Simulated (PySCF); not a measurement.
**C5H8N2O2: runs on many settings**

Which settings matter for C5H8N2O2 (`C=C(CC(N)=O)NC=O`)?

The runs use PySCF 2.14.0, with density-fitted response routines of our own; the level of theory stands in each step. All values are computed, except where a source is named. Atoms are numbered from 0 throughout.

## (1) Starting geometry

17 atoms, charge 0, multiplicity 1; geometry from: GFN2-xTB.

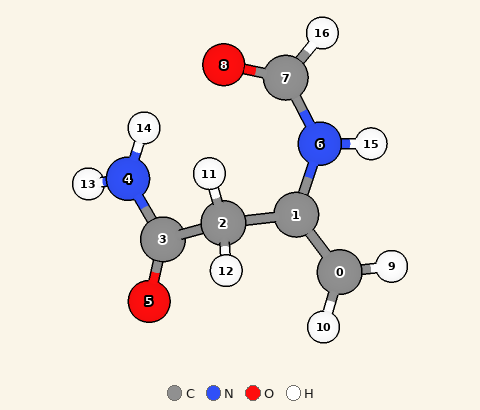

As it starts; carbon grey, nitrogen blue, oxygen red, hydrogen white, atoms numbered.

## (2) NMR shieldings: PBE0/pcSseg-1

The job: settings as JSON, then the geometry in Å.

```
{"job": {"kind": "nmr", "xc": "PBE0", "basis": "pcSseg-1"}, "charge": 0, "multiplicity": 1}
C     -1.072611    -1.812660    -0.454386
C     -0.627044    -0.573480    -0.270294
C      0.789053    -0.181343    -0.562956
C      1.661357    -0.455633     0.673125
N      1.792496     0.606397     1.484165
O      2.170047    -1.533162     0.880700
N     -1.521157     0.399720     0.218228
C     -1.322111     1.688164     0.559117
O     -0.279898     2.302855     0.571707
H     -2.084981    -2.100698    -0.227061
H     -0.420767    -2.580541    -0.823420
H      0.857789     0.866922    -0.842598
H      1.167449    -0.809683    -1.368722
H      2.325786     0.513239     2.332586
H      1.294619     1.465552     1.293748
H     -2.464174     0.048330     0.319703
H     -2.272851     2.168050     0.855909
```

Level: GIAO PBE0/pcSseg-1 NMR shielding, non-relativistic, gas phase.

On the command line:

```sh
$ OMP_NUM_THREADS=1 python probes_run.py task.json out
```

This one command runs all jobs of the session in turn.

The log of the run:

```text
coarse grid: 14688 points
cycle   1  E = -454.4251178244  dE =  1.731e+00  |g| = 1.144e+00  |ddm| = 3.742e+00
cycle   2  E = -453.5014957861  dE =  9.236e-01  |g| = 2.436e+00  |ddm| = 3.032e+00
cycle   3  E = -454.6712375952  dE = -1.170e+00  |g| = 2.459e-01  |ddm| = 2.326e+00
cycle   4  E = -454.6827448607  dE = -1.151e-02  |g| = 1.045e-01  |ddm| = 2.415e-01
cycle   5  E = -454.6848690295  dE = -2.124e-03  |g| = 2.625e-02  |ddm| = 7.416e-02
cycle   6  E = -454.6850201499  dE = -1.511e-04  |g| = 7.008e-03  |ddm| = 2.389e-02
cycle   7  E = -454.6850279437  dE = -7.794e-06  |g| = 3.461e-03  |ddm| = 7.076e-03
cycle   8  E = -454.6850302226  dE = -2.279e-06  |g| = 9.047e-04  |ddm| = 2.864e-03
final grid: 143416 points
cycle   9  E = -454.7547620606  dE = -1.873e-05  |g| = 1.564e-02  |ddm| = 3.136e-02
cycle  10  E = -454.7546293652  dE =  1.327e-04  |g| = 3.081e-02  |ddm| = 3.142e-02
cycle  11  E = -454.7548087528  dE = -1.794e-04  |g| = 2.131e-03  |ddm| = 2.217e-02
cycle  12  E = -454.7548097419  dE = -9.891e-07  |g| = 2.952e-04  |ddm| = 1.801e-03
cycle  13  E = -454.7548097529  dE = -1.098e-08  |g| = 2.250e-04  |ddm| = 4.311e-04
cycle  14  E = -454.7548097653  dE = -1.240e-08  |g| = 3.711e-05  |ddm| = 2.061e-04
cycle  15  E = -454.7548097656  dE = -2.774e-10  |g| = 1.493e-05  |ddm| = 4.063e-05
converged SCF energy = -454.7548097656

GIAO shielding tensors (ppm)
atom      isotropic    diamagn.    paramagn.     s11        s22        s33       span
  0 C       83.749     254.760    -171.011     -6.146    107.369    150.025    156.171
  1 C       39.324     256.234    -216.910    -77.415     61.239    134.149    211.564
  2 C      145.094     249.110    -104.016    129.780    143.279    162.224     32.444
  3 C       17.408     247.661    -230.252    -76.892     33.098     96.019    172.911
  4 N      145.330     324.210    -178.880     54.285    155.908    225.797    171.512
  5 O      -74.464     399.246    -473.710   -331.927   -185.243    293.777    625.703
  6 N       93.753     331.752    -237.999    -24.698    134.995    170.962    195.660
  7 C       25.842     244.470    -218.627    -68.154     53.473     92.207    160.361
  8 O      -72.226     404.138    -476.364   -379.646   -176.036    339.004    718.650
  9 H       27.162      31.597      -4.435     24.685     25.584     31.217      6.532
 10 H       26.933      31.714      -4.781     24.168     25.365     31.266      7.098
 11 H       27.480      32.296      -4.816     24.837     27.527     30.076      5.239
 12 H       28.983      31.617      -2.634     25.845     27.749     33.356      7.510
 13 H       27.289      30.073      -2.784     23.077     23.447     35.341     12.264
 14 H       24.199      33.417      -9.218     16.897     24.062     31.638     14.742
 15 H       25.458      34.318      -8.860     21.512     27.184     27.679      6.167
 16 H       23.570      25.819      -2.249     18.916     24.114     27.679      8.763
```

It took 62 s on 1 thread of Arm Neoverse N1, shared host; peak memory 0.85 GiB.

Shifts follow as δ = σ(reference) − σ, with reference shieldings (ppm) from runs at the same level and on the same kind of geometry: ¹H TMS 31.72, ¹³C TMS 186.9, ¹⁵N NH3 267.7, ¹⁷O H2O 336.1. The references are single molecules in the gas phase, so shifts against H2O, NH3, PH3, H3PO4 or CFCl3 are not on the usual liquid scales and can be off by tens of ppm. Atoms listed in one row are averaged.

```tsv
atoms	environment	σ (ppm)	δ (ppm)	δ scaled to CDCl3
C3	amide carbonyl carbon	17.4	169.5	163.5
C7	amide carbonyl carbon	25.8	161.1	155.3
C1	alkene carbon bearing nitrogen	39.3	147.6	142.1
C0	β carbon of an enol-ether or enamine type C=C	83.7	103.2	98.8
C2	sp3 CH2 α to a carbonyl	145.1	41.8	38.9
H16	hydrogen on an amide carbonyl carbon	23.57	8.15	7.79
H14	hydrogen on an amide-type nitrogen	24.20	7.52	–
H15	hydrogen on an amide-type nitrogen	25.46	6.26	–
H10	hydrogen on a β carbon of an enol-ether or enamine type C=C	26.93	4.78	4.62
H9	hydrogen on a β carbon of an enol-ether or enamine type C=C	27.16	4.55	4.40
H13	hydrogen on an amide-type nitrogen	27.29	4.43	–
H11, H12	hydrogen on an sp3 CH2 α to a carbonyl	28.23	3.49	3.39
N6	amide-type nitrogen	93.8	174.0	–
N4	amide-type nitrogen	145.3	122.4	–
O5	amide-type carbonyl oxygen	-74.5	410.5	–
O8	amide-type carbonyl oxygen	-72.2	408.3	–
```

The scaled column applies a straight-line fit of computed shieldings to shifts measured in CDCl3 (root-mean-square error 0.16 ppm for H, 1.9 ppm for C).

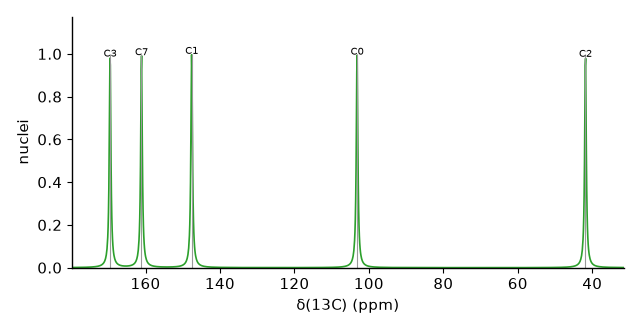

¹³C lines at the computed shifts, without couplings. Lines are broadened to a width of 0.51 ppm (Lorentzian).

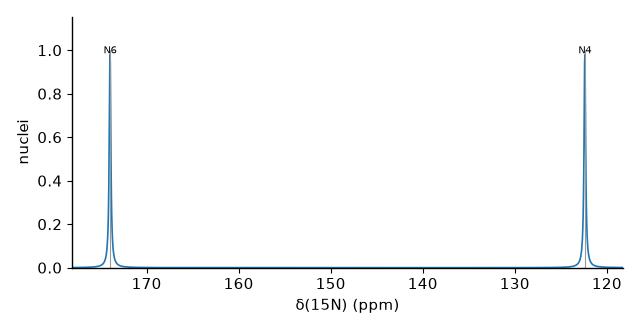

¹⁵N lines at the computed shifts, without couplings. Lines are broadened to a width of 0.21 ppm (Lorentzian).

The run also stored atomic charges by several schemes (e):

```tsv
atoms	Mulliken	IAO	Hirshfeld	ESP fit
C0	-0.11	-0.37	-0.13	-0.76
C1	-0.06	0.12	0.06	0.58
C2	-0.16	-0.33	-0.08	-0.74
C3	0.38	0.45	0.17	0.90
N4	-0.39	-0.51	-0.18	-0.98
O5	-0.42	-0.51	-0.31	-0.60
N6	-0.46	-0.29	-0.08	-0.61
C7	0.43	0.31	0.15	0.60
O8	-0.47	-0.48	-0.24	-0.58
```

Hirshfeld charges:

C0 -0.13; C1 0.06; C2 -0.08; C3 0.17; N4 -0.18; O5 -0.31; N6 -0.08; C7 0.15; O8 -0.24; H9 0.04; H10 0.06; H11 0.04; H12 0.06; H13 0.14; H14 0.10; H15 0.15; H16 0.05

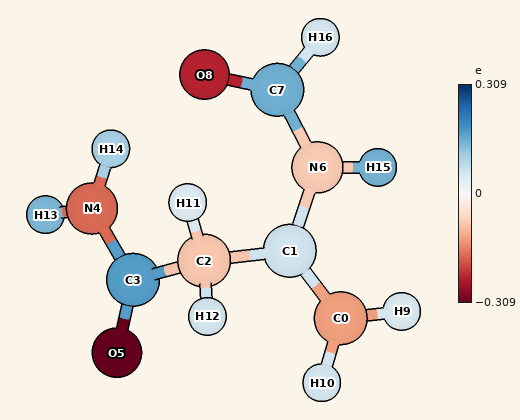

Hirshfeld charges, as colours on the atoms.

Mayer bond orders: C0–C1 1.90, C1–C2 1.02, C2–C3 0.93, C3–N4 1.23, C3–O5 1.95, C1–N6 0.97, N6–C7 1.20, C7–O8 1.82.

The fields below are evaluated on a grid from the run's orbitals.

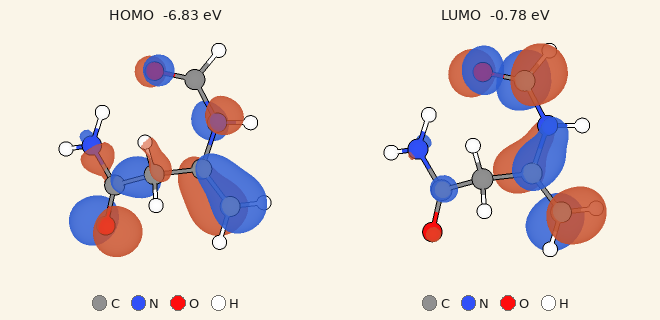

PBE0/pcSseg-1 orbitals near the gap, drawn at the value that encloses 70 % of each; the two colours are the two signs.

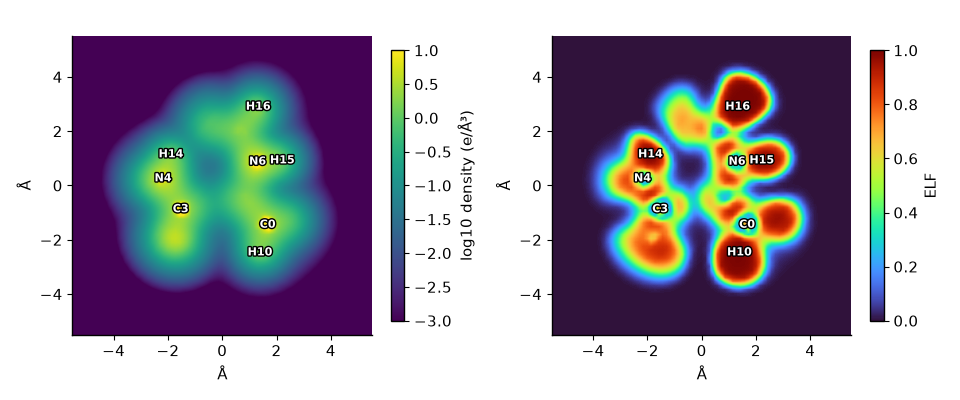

Density (left) and ELF (right) in a plane through or near 8 of the atoms.

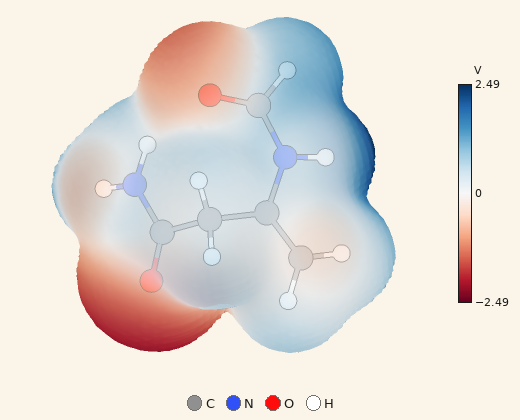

Electrostatic potential on the surface of density 0.002 e/bohr³; red is low, blue high. It runs from -2.11 V near O5 to 2.49 V near H15.

## (3) Ultraviolet spectrum: PBE0/def2-SVPD

Same as in step 2 but for these lines:

```diff
@@ -1,2 +1,2 @@
-{"job": {"kind": "nmr", "xc": "PBE0", "basis": "pcSseg-1"}, "charge": 0, "multiplicity": 1}
+{"job": {"kind": "uv", "xc": "PBE0", "basis": "def2-SVPD", "nstates": 6, "ntriplets": 2}, "charge": 0, "multiplicity": 1}
 C     -1.072611    -1.812660    -0.454386
```

Method: TDDFT PBE0/def2-SVPD, vertical, gas phase, core orbitals frozen in the response.

The log of the run:

```text
coarse grid: 14688 points
cycle   1  E = -454.1811983639  dE =  1.647e+00  |g| = 1.100e+00  |ddm| = 6.369e+00
cycle   2  E = -453.2392368570  dE =  9.420e-01  |g| = 2.413e+00  |ddm| = 4.828e+00
cycle   3  E = -454.4216977485  dE = -1.182e+00  |g| = 2.266e-01  |ddm| = 3.670e+00
cycle   4  E = -454.4314270102  dE = -9.729e-03  |g| = 1.052e-01  |ddm| = 5.204e-01
cycle   5  E = -454.4337168416  dE = -2.290e-03  |g| = 2.617e-02  |ddm| = 1.700e-01
cycle   6  E = -454.4338645673  dE = -1.477e-04  |g| = 8.430e-03  |ddm| = 4.867e-02
cycle   7  E = -454.4338758832  dE = -1.132e-05  |g| = 3.967e-03  |ddm| = 1.233e-02
cycle   8  E = -454.4338790765  dE = -3.193e-06  |g| = 8.026e-04  |ddm| = 5.845e-03
final grid: 143416 points
cycle   9  E = -454.5021586310  dE = -2.660e-05  |g| = 1.469e-02  |ddm| = 1.734e-01
cycle  10  E = -454.5020334878  dE =  1.251e-04  |g| = 2.915e-02  |ddm| = 5.129e-02
cycle  11  E = -454.5022021271  dE = -1.686e-04  |g| = 2.033e-03  |ddm| = 3.310e-02
cycle  12  E = -454.5022030825  dE = -9.554e-07  |g| = 2.512e-04  |ddm| = 3.769e-03
cycle  13  E = -454.5022030901  dE = -7.559e-09  |g| = 2.063e-04  |ddm| = 8.154e-04
cycle  14  E = -454.5022031008  dE = -1.070e-08  |g| = 4.105e-05  |ddm| = 3.815e-04
cycle  15  E = -454.5022031011  dE = -3.394e-10  |g| = 1.748e-05  |ddm| = 9.712e-05
converged SCF energy = -454.5022031011

Static polarisability (au): isotropic 84.858, principal 60.278 85.847 108.450

Singlet excitations
state   eV       nm        f      main configurations
  1   5.2346    236.9   0.08103   H->L 0.70, H-1->L 0.19
  2   5.4483    227.6   0.00143   H-3->L 0.75, H-2->L 0.15
  3   5.6843    218.1   0.11172   H->L+2 0.34, H->L 0.22, H-1->L 0.13
  4   5.8338    212.5   0.01147   H-2->L 0.80, H-3->L 0.12
  5   5.9109    209.8   0.16353   H-1->L 0.62, H->L+2 0.17
  6   5.9528    208.3   0.01870   H->L+1 0.83, H-1->L+1 0.09

Triplet excitations (Tamm-Dancoff, eV): 3.6413 4.9906
```

Run time: 1.7 min. Hardware: 1 thread of Arm Neoverse N1, shared host; peak memory 1 GiB.

The orbitals next to the gap, with their largest atomic shares:

```tsv
orbital	eV	atoms
HOMO−3	-8.37	O8 63 %, C7 13 %, H16 8 %
HOMO−2	-7.71	N4 46 %, O5 33 %, C3 11 %
HOMO−1	-7.54	O5 45 %, N6 11 %, C0 10 %
HOMO	-6.92	O5 25 %, C0 24 %, C1 13 %
LUMO	-0.94	C7 23 %, C0 19 %, O8 16 %
LUMO+1	0.14	H15 27 %, C7 20 %, H16 12 %
LUMO+2	0.40	C3 16 %, O5 13 %, C7 13 %
```

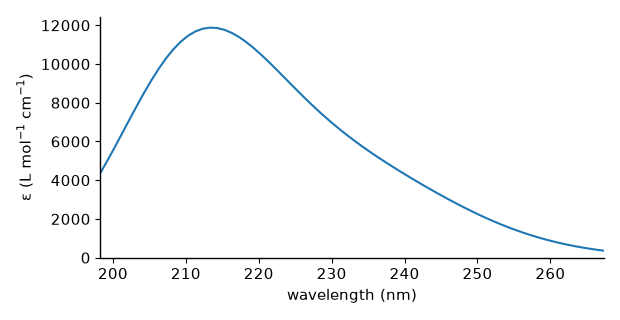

Absorption spectrum: each of the 6 states is a Gaussian band of 0.4 eV half-width at 1/e. Beyond the last state computed it falls off for lack of states.

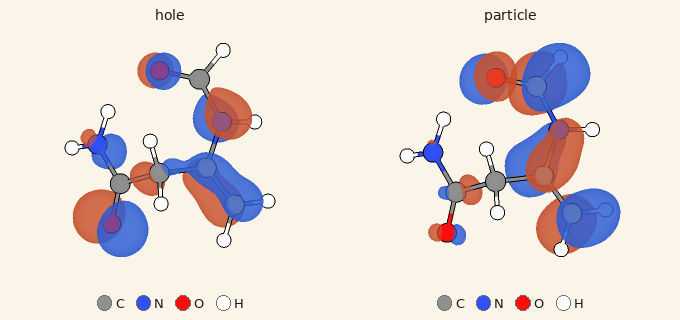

Leading natural transition orbitals of singlet state 5: the electron leaves the hole (left) for the particle orbital (right).

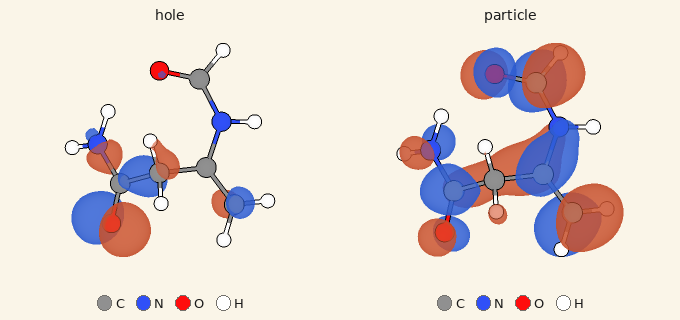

Leading natural transition orbitals of singlet state 1: the electron leaves the hole (left) for the particle orbital (right).

Further results of this job:

```tsv
property	computed
dipole moment (D)	4.45
polarisability (Å³)	12.57
HOMO–LUMO gap (eV)	5.98
−ε(HOMO) (eV)	6.92
```

## (4) Nuclear shieldings: OPBE/6-311G**

Same as in step 3 but for these lines:

```diff
@@ -1,2 +1,2 @@
-{"job": {"kind": "uv", "xc": "PBE0", "basis": "def2-SVPD", "nstates": 6, "ntriplets": 2}, "charge": 0, "multiplicity": 1}
+{"job": {"kind": "nmr", "xc": "OPBE", "basis": "6-311G**", "pop": false, "scf": {"aux": "def2-qzvpp-jkfit"}}, "charge": 0, "multiplicity": 1}
 C     -1.072611    -1.812660    -0.454386
```

Method: GIAO OPBE/6-311G** NMR shielding, non-relativistic, gas phase.

The log of the run:

```text
final grid: 143416 points
cycle   1  E = -454.9084976962  dE =  1.517e+00  |g| = 1.248e+00  |ddm| = 3.437e+00
cycle   2  E = -450.6129648900  dE =  4.296e+00  |g| = 3.769e+00  |ddm| = 7.787e+00
cycle   3  E = -455.0649936502  dE = -4.452e+00  |g| = 7.852e-01  |ddm| = 7.636e+00
cycle   4  E = -455.2032956840  dE = -1.383e-01  |g| = 2.616e-01  |ddm| = 7.691e-01
cycle   5  E = -455.2065232552  dE = -3.228e-03  |g| = 2.431e-01  |ddm| = 3.682e-01
cycle   6  E = -455.2176900217  dE = -1.117e-02  |g| = 9.224e-02  |ddm| = 2.209e-01
cycle   7  E = -455.2193191933  dE = -1.629e-03  |g| = 2.854e-02  |ddm| = 8.092e-02
cycle   8  E = -455.2194898269  dE = -1.706e-04  |g| = 8.907e-03  |ddm| = 2.981e-02
cycle   9  E = -455.2195042005  dE = -1.437e-05  |g| = 4.623e-03  |ddm| = 9.361e-03
cycle  10  E = -455.2195095346  dE = -5.334e-06  |g| = 1.111e-03  |ddm| = 4.350e-03
cycle  11  E = -455.2195098314  dE = -2.968e-07  |g| = 3.981e-04  |ddm| = 1.255e-03
cycle  12  E = -455.2195098561  dE = -2.470e-08  |g| = 2.394e-04  |ddm| = 4.160e-04
cycle  13  E = -455.2195098691  dE = -1.300e-08  |g| = 4.379e-05  |ddm| = 2.090e-04
cycle  14  E = -455.2195098694  dE = -3.242e-10  |g| = 1.398e-05  |ddm| = 3.803e-05
converged SCF energy = -455.2195098694

GIAO shielding tensors (ppm)
atom      isotropic    diamagn.    paramagn.     s11        s22        s33       span
  0 C       97.054     253.975    -156.920     18.844    116.712    155.607    136.763
  1 C       54.204     255.635    -201.431    -46.220     72.184    136.648    182.868
  2 C      150.632     249.207     -98.575    134.214    150.461    167.220     33.006
  3 C       37.032     250.546    -213.513    -48.454     59.229    100.323    148.777
  4 N      153.651     320.669    -167.017     69.842    163.074    228.038    158.196
  5 O      -50.831     396.476    -447.307   -288.813   -150.765    287.086    575.898
  6 N      101.165     324.554    -223.389    -10.778    140.370    173.903    184.681
  7 C       44.437     249.699    -205.262    -40.199     76.676     96.835    137.034
  8 O      -45.708     403.004    -448.712   -327.402   -141.893    332.171    659.573
  9 H       27.636      31.906      -4.270     25.258     26.248     31.402      6.144
 10 H       27.402      32.223      -4.821     24.889     25.909     31.408      6.519
 11 H       27.534      33.184      -5.649     25.170     27.685     29.747      4.576
 12 H       29.183      32.632      -3.449     26.114     28.159     33.277      7.163
 13 H       27.797      30.977      -3.180     23.517     24.450     35.424     11.907
 14 H       24.709      32.750      -8.040     17.664     24.919     31.545     13.881
 15 H       25.739      33.387      -7.648     22.184     27.275     27.757      5.573
 16 H       23.712      26.270      -2.558     19.136     24.130     27.871      8.736
```

Wall time 75 s (1 thread of Arm Neoverse N1, shared host); peak memory 0.74 GiB.

Key values: δ C3 154.3, C7 146.9, C1 137.1, C0 94.3, H16 8.27, H14 7.27 ppm.

## (5) Shielding tensors: HF/MINI

Same as in step 4 but for these lines:

```diff
@@ -1,2 +1,2 @@
-{"job": {"kind": "nmr", "xc": "OPBE", "basis": "6-311G**", "pop": false, "scf": {"aux": "def2-qzvpp-jkfit"}}, "charge": 0, "multiplicity": 1}
+{"job": {"kind": "nmr", "xc": "HF", "basis": "MINI", "pop": true, "scf": {"aux": "def2-universal-jkfit"}}, "charge": 0, "multiplicity": 1}
 C     -1.072611    -1.812660    -0.454386
```

Method: GIAO HF/MINI NMR shielding, non-relativistic, gas phase.

The log of the run:

```text
final grid: 143416 points
cycle   1  E = -448.7963640784  dE =  3.177e+00  |g| = 8.511e-01  |ddm| = 6.370e+00
cycle   2  E = -448.9722661473  dE = -1.759e-01  |g| = 6.135e-01  |ddm| = 2.090e+00
cycle   3  E = -449.0706041935  dE = -9.834e-02  |g| = 6.831e-02  |ddm| = 8.715e-01
cycle   4  E = -449.0743635677  dE = -3.759e-03  |g| = 3.548e-02  |ddm| = 2.117e-01
cycle   5  E = -449.0751102451  dE = -7.467e-04  |g| = 1.305e-02  |ddm| = 9.430e-02
cycle   6  E = -449.0752673509  dE = -1.571e-04  |g| = 3.598e-03  |ddm| = 5.537e-02
cycle   7  E = -449.0752753724  dE = -8.022e-06  |g| = 1.321e-03  |ddm| = 1.073e-02
cycle   8  E = -449.0752763804  dE = -1.008e-06  |g| = 3.731e-04  |ddm| = 4.192e-03
cycle   9  E = -449.0752764578  dE = -7.743e-08  |g| = 8.328e-05  |ddm| = 1.139e-03
cycle  10  E = -449.0752764618  dE = -3.954e-09  |g| = 3.363e-05  |ddm| = 2.092e-04
cycle  11  E = -449.0752764624  dE = -6.243e-10  |g| = 9.977e-06  |ddm| = 8.236e-05
converged SCF energy = -449.0752764624

GIAO shielding tensors (ppm)
atom      isotropic    diamagn.    paramagn.     s11        s22        s33       span
  0 C      139.517     247.678    -108.161     63.048    155.700    199.803    136.755
  1 C      115.303     237.236    -121.933      9.513    132.470    203.925    194.412
  2 C      200.056     233.037     -32.981    187.994    199.591    212.583     24.589
  3 C      117.738     242.402    -124.664      3.398    166.622    183.193    179.795
  4 N      236.140     307.290     -71.150    151.584    229.443    327.394    175.810
  5 O     -180.784     384.559    -565.343   -717.491   -314.853    489.990   1207.481
  6 N      200.148     299.888     -99.740    111.464    225.274    263.707    152.243
  7 C      107.298     240.861    -133.563      1.446    150.832    169.616    168.170
  8 O     -185.134     383.902    -569.036   -751.630   -323.920    520.147   1271.777
  9 H       26.169      29.562      -3.393     22.905     23.237     32.366      9.461
 10 H       25.619      28.222      -2.603     21.833     23.270     31.754      9.921
 11 H       27.407      24.417       2.990     24.073     25.540     32.608      8.535
 12 H       27.271      27.907      -0.636     22.524     24.987     34.301     11.777
 13 H       26.824      28.115      -1.290     20.244     21.178     39.051     18.807
 14 H       25.296      22.009       3.287     16.538     25.478     33.872     17.334
 15 H       24.739      29.670      -4.931     17.289     25.365     31.562     14.273
 16 H       21.102      26.347      -5.245     18.356     18.883     26.066      7.710
```

It took 4.4 s on 1 thread of Arm Neoverse N1, shared host; peak memory 0.35 GiB.

In short: δ C7 136.3, C1 128.3, C3 125.9, C0 104.1, H16 10.18, H15 6.54 ppm.

(Part 1 of 2 ends here.)
